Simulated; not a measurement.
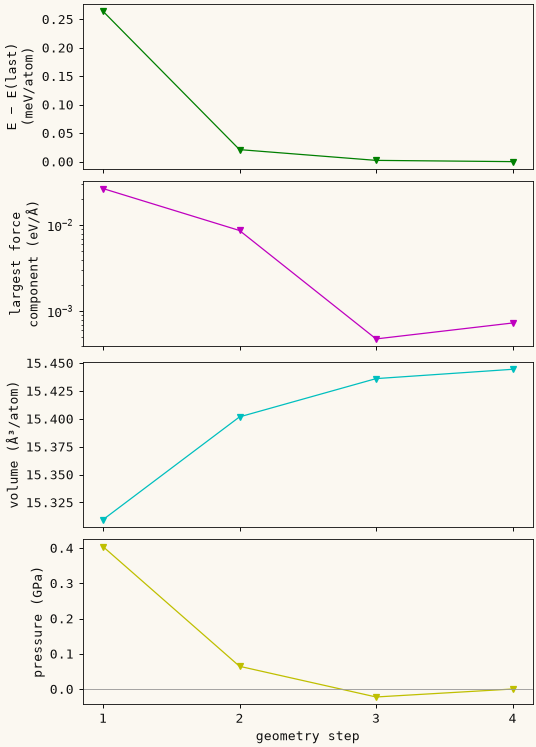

History of a geometry optimisation. Atoms and cell relax. A closing SCF on a freshly chosen basis isn't drawn.

```
crystal:
  lattice:
    - [2.6350410099, 0.0, 0.0]
    - [-1.317520505, 2.2820124546, 0.0]
    - [0.0, 0.0, 20.3679631712]
  atoms:
    - { symbol: Zn, position: [0.0, 0.0, 0.0] }
    - { symbol: Zn, position: [0.3333333333, 0.6666666667, 0.125] }
    - { symbol: Zn, position: [0.0, 0.0, 0.25] }
    - { symbol: Zn, position: [0.3333333333, 0.6666666667, 0.375] }
    - { symbol: Zn, position: [0.6666666667, 0.3333333333, 0.5] }
    - { symbol: Zn, position: [0.0, 0.0, 0.625] }
    - { symbol: Zn, position: [0.3333333333, 0.6666666667, 0.75] }
    - { symbol: Zn, position: [0.6666666667, 0.3333333333, 0.875] }
kpoints:
  mp_grid: { grid: [18, 18, 3] }
hamiltonian:
  xc: pbe
scf:
  occupations: { method: gaussian, width: 0.1 }
  convergence: { dr2_threshold: 1.0e-09 }
output:
  forces: true
  eigenvalues: true
  stress: true
relax:
  adjacent_minimum: "off"
  f_tol: 0.01
  max_steps: 45
  cell: { stress_tol: 0.05 }
```

Command:
```bash
dft run input.yaml --threads 1 --pin off --max-ram 2560MiB --backend cpu --events-out ev --progress --plain --runs-dir out
```

Q: How did the optimisation end?

A: The optimisation met its thresholds at geometry 4, counting the start as the first. The energy fell by about 0.26 meV/atom from the first step to the last. The largest force component goes from about 0.027 eV/Å at the start to 7 × 10⁻⁴ eV/Å at the end.

Q: Was the starting cell too large or too small?

A: The volume grows from 15.31 to 15.44 Å³ per atom (+0.9 %), as the pressure goes from 0.4 GPa to about 0 GPa. The start was compressed.

The run behind this (8 atoms in its input) needed 75 s of wall time on one thread of AMD EPYC 9R45 (Zen 5), with a peak memory of 0.8 GiB. The host was shared, and the program was a development build.
